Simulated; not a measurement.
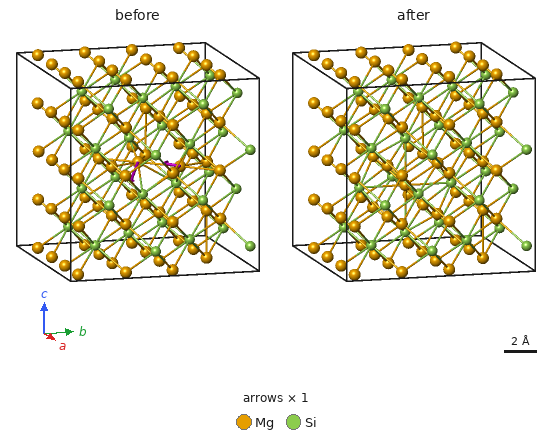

The structure of a defect cell of composition Mg$_{65}$Si$_{32}$ (cell charge +2) before (left) and after (right) a relaxation, at one scale. The purple arrows give the displacements, at their true length.

Style: ball-and-stick. Shown: the cell of the calculation (origin shifted), slightly off an axis.

The calculation used DFT, PBEsol, PAW, plane waves. (plane-wave cutoff 420 eV; k-point mesh 1 × 1 × 1; mesh shifted by (0.25, 0.25, 0.25); collinear spin; atoms relaxed in a fixed cell; force threshold 0.03 eV/Å; at most 80 steps)

### Summarise the run.

Over 15 accepted moves (16 points after the start) the energy falls by 15.141 eV per cell of the calculation. The largest force component goes from 19 to 0.0052 eV/Å. 1 step only repeated the SCF at the same geometry. The largest move is that of a Mg atom, 1.69 Å along [−1 −1 −3]. By element the largest moves are Mg 1.69 Å, Si 0.12 Å. The cell doesn't change. Some distances before and after: Mg–Si 4.751 → 3.078 Å, Mg–Mg 2.929 → 4.345 Å, Mg–Si 1.685 → 3.072 Å, Mg–Si 4.064 → 2.757 Å. Near contacts open, among them: Mg–Mg (2.32 → 3.08 Å). Among the angles between lasting bonds that change: Mg–Mg–Mg 179.3° → 109.6°, Mg–Mg–Si 115.6° → 179.8°, Mg–Mg–Si 144.0° → 180.0°. The program noted that the starting moments weren't kept.

Limits of the set-up: the cell is charged, on a uniform background, and energies carry no finite-size correction.

Run time: the run behind this (97 atoms in its input, 3 SCF iterations) took 22 s (wall time) on one NVIDIA GB200 GPU, with 8 threads of Arm Neoverse V2. Launch command: `dft run in.yaml --threads 8 --pin off --max-ram 118750MiB --runs-dir r --events-out ev --progress --plain --backend cuda --devices 0, --max-vram 170GiB`. The host was shared, and the program was a development build.
